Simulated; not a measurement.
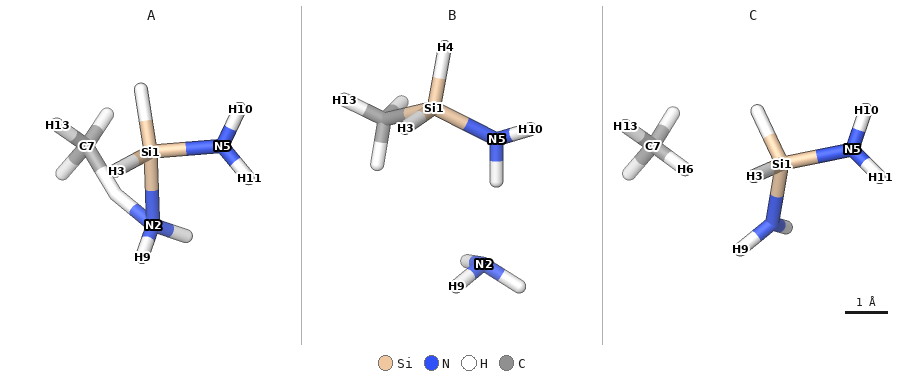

Three geometries of CH$_{10}$N$_{2}$Si: a saddle point and the two minima that it joins, in shuffled order. The picture is a stick view, seen from a free direction. Sticks join atoms that are closer than about 1.2 times the sum of their covalent radii (a little more with hydrogen).

Stationary points at PBE0-D4/def2-TZVP, single-point energies with CCSD(T)/CBS, BLYP-D4, r2SCAN0-D4 (def2-TZVPP where no basis is named). The energies are electronic, without zero-point or thermal terms, and both ends are the minima reached downhill from the saddle, with any fragments still in contact. CCSD(T)/CBS stands for a frozen-core estimate: MP2 correlation extrapolated from def2-TZVPP and def2-QZVPP, CCSD(T) minus MP2 from the smaller set.

Q: Identify the saddle point and describe the reaction.

A: Frame A is the saddle point. Counted by bonded pieces, C holds CH₄ + SiH₆N₂ and B holds CH₇NSi + NH₃. From C over the saddle to B, bonds form: C–Si (4.28 → 2.26 → 1.87 Å), H–N (2.87 → 1.30 → 1.01 Å). Bonds break: N–Si (1.71 → 1.91 → 4.13 Å), C–H (1.09 → 1.39 → 4.01 Å). The saddle has one imaginary mode, 1464i cm⁻¹. With CCSD(T)/CBS the barrier is 66.3 kcal/mol from C and 53.9 kcal/mol from B, and B lies 12.4 kcal/mol above C.

| level | barrier from C (kcal/mol) | barrier from B (kcal/mol) | B less C (kcal/mol) |
| --- | --- | --- | --- |
| CCSD(T)/CBS | 66.3 | 53.9 | 12.4 |
| BLYP-D4 | 62.8 | 51.0 | 11.9 |
| r2SCAN0-D4 | 63.5 | 51.2 | 12.2 |

Against CCSD(T)/CBS, r2SCAN0-D4 comes closest on the barrier from C (−2.8 kcal/mol) and BLYP-D4 misses most (−3.5 kcal/mol).

Limits of the set-up: the start holds two separate molecules, 2.8 Å apart at their closest, whose relative position is a soft coordinate.

Wall-clock times with 14 atoms in the input, where recorded: BLYP-D4/def2-TZVPP (3 runs), 1.2 to 1.4 s each; r2SCAN0-D4/def2-TZVPP (3 runs), 2.4 to 3 s each; PBE0-D4/def2-TZVP vibrational analysis (3 runs), 83 to 97 s each. They ran on 8 threads of Arm Neoverse V1. Launch command: `dft run in.yaml --threads 8 --pin off --events-out ev --progress --plain --max-ram 19148MiB`. Each time covers all that its run computed. The hosts were shared with other jobs. The program was a development build.
